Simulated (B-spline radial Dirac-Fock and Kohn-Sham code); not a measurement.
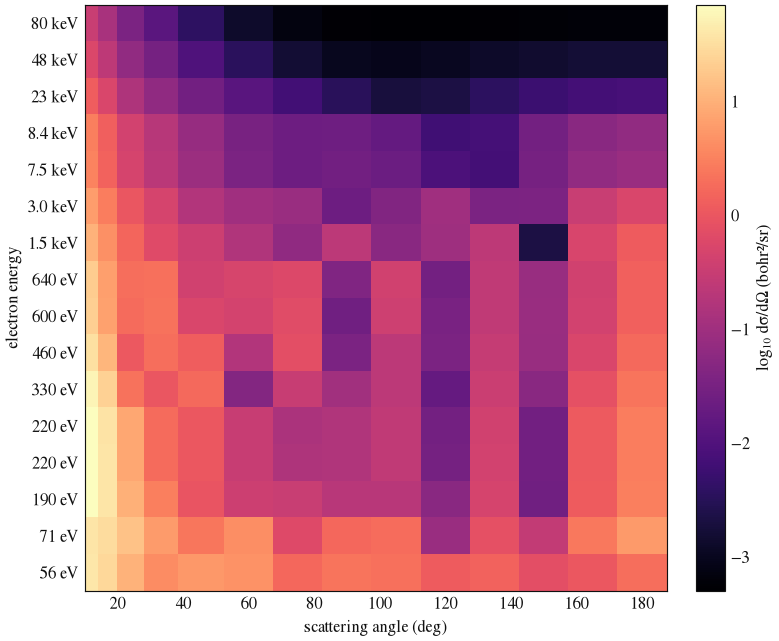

Fig. 1. A map of the differential cross section for elastic electron scattering over angle and energy (one row an energy, not to scale). Species: neutral Og. Computed with a B-spline radial atomic code: Dirac partial waves in the static Dirac–Fock field with Furness–McCarthy exchange, no polarisation or absorption.

Summarise the result.

The deepest dip lies at 1.53 keV and 150° (0.0022 bohr²/sr). Marked minima (at least 40 % below the values at larger angles) show at 56 eV (150°); 71 eV (45°, 75°, 120° and 150°); 190 eV (120° and 150°); 220 eV (75°, 120° and 150°); 330 eV (32°, 60°, 90°, 120° and 150°), and at further energies up to 48 keV; above that any minima are shallower. At 90° the cross section goes from 2.2 bohr²/sr at 56 eV to 5.5 × 10⁻⁴ at 80 keV. The model is rough under about 200 eV.
